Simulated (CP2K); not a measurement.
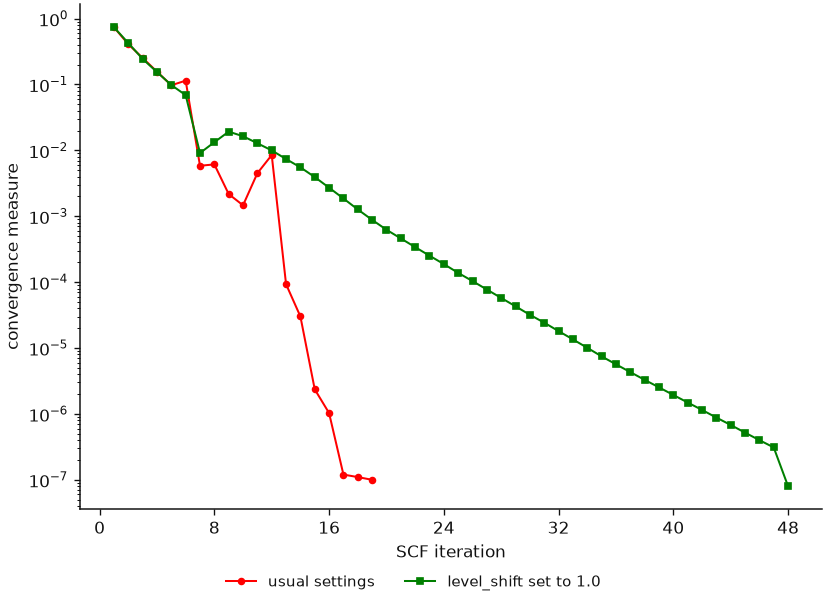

Two SCF runs that differ in one setting.
H₃IOSi (SMILES O[SiH2]I); RHF PM6 (CP2K 2026.2).

> Which runs converged, and in how many iterations?

“usual settings” converged in 19 iterations. “level_shift set to 1.0” converged in 48 iterations. A level shift pushes the empty orbitals up, which shortens each step: safer, but slower. Both end at the same energy within 1 meV.

Timing: of two timed runs behind this (inputs of 6 atoms), the shorter took 0.44 s of wall time and the longer 0.51 s, on one thread of Arm Neoverse N1. The hosts were shared, so the times are rough.
